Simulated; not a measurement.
Input file:

```
crystal:
  periodic: [false, false, false]
  atoms:
    - {symbol: Ge, position_ang: [-0.633269, 0.930018, -0.293366]}
    - {symbol: C, position_ang: [0.291770, -0.852832, 0.713090]}
    - {symbol: H, position_ang: [-1.492979, 0.530044, -1.479957]}
    - {symbol: H, position_ang: [-1.522575, 0.999654, 0.978197]}
    - {symbol: H, position_ang: [0.305530, 2.124010, -0.309439]}
    - {symbol: H, position_ang: [0.661539, -0.457194, -0.394450]}
    - {symbol: Br, position_ang: [1.423528, -0.009976, -2.173069]}
    - {symbol: H, position_ang: [1.067227, -1.611016, 0.547896]}
    - {symbol: H, position_ang: [-0.662497, -1.366613, 0.809369]}
    - {symbol: H, position_ang: [0.561725, -0.286196, 1.601728]}
basis:
  gaussian: {orbitals: def2-TZVPP}
hamiltonian: {xc: pbe0, dispersion: d4}
output: {orbitals: {seedname: orbitals}}
```

Command:

```sh
dft run in.yaml --threads 8 --pin off --events-out ev --progress --plain --max-ram 19148MiB
```

A transition-state structure; geometry: PBE0-D4/def2-TZVP.

Method: RKS PBE0-D4/def2-TZVPP.

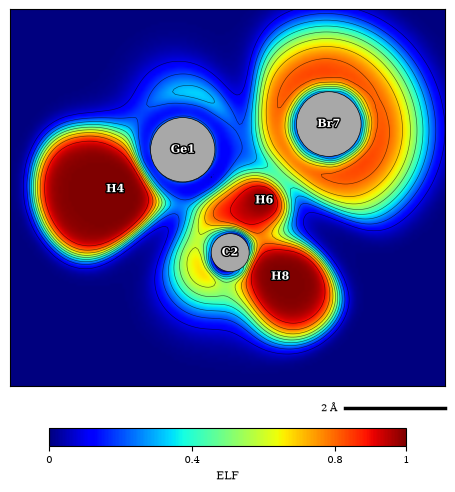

CH7Ge···Br. Electron localisation function on the plane of atoms C2, Ge1 and H6. Grey discs cover the atomic cores.

Question: What do the fields say about this system?

Answer: Atoms in the plane: Ge, C, H and Br. Br7···H6 (1.99 Å): the ELF climbs to about 0.95 towards the hydrogen, whose own shell it is. C–Ge (2.25 Å): the ELF peaks at about 0.80 in the valence shell of C, 0.8 Å from its nucleus, and is about 0.55 at the midpoint. C–H (1.10 Å): the ELF climbs to about 1 towards the hydrogen; a covalent bond by its length.

Time and hardware: a run of the PBE0-D4/def2-TZVPP calculation behind this (10 atoms in its input) took 2.1 s of wall time on 8 threads of Arm Neoverse V1. The host was shared, so the time is rough. The program was a development build.
